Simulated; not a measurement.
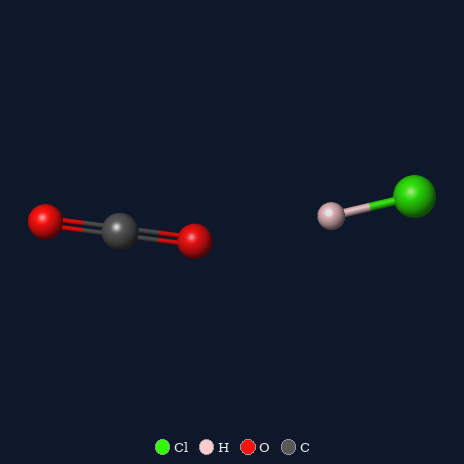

Computed geometry: PBE-D4/def2-SVP optimisation. No frequency run is at hand to confirm it as a minimum. Properties computed with RKS PBE-D4/def2-SVP.

Give the dipole moment at this level.

Answer. 2.04 D.

The run behind this (5 atoms in its input) needed 3.1 s of wall time on 2 threads of Arm Neoverse V1. The host was shared with other jobs. The program was a development build.
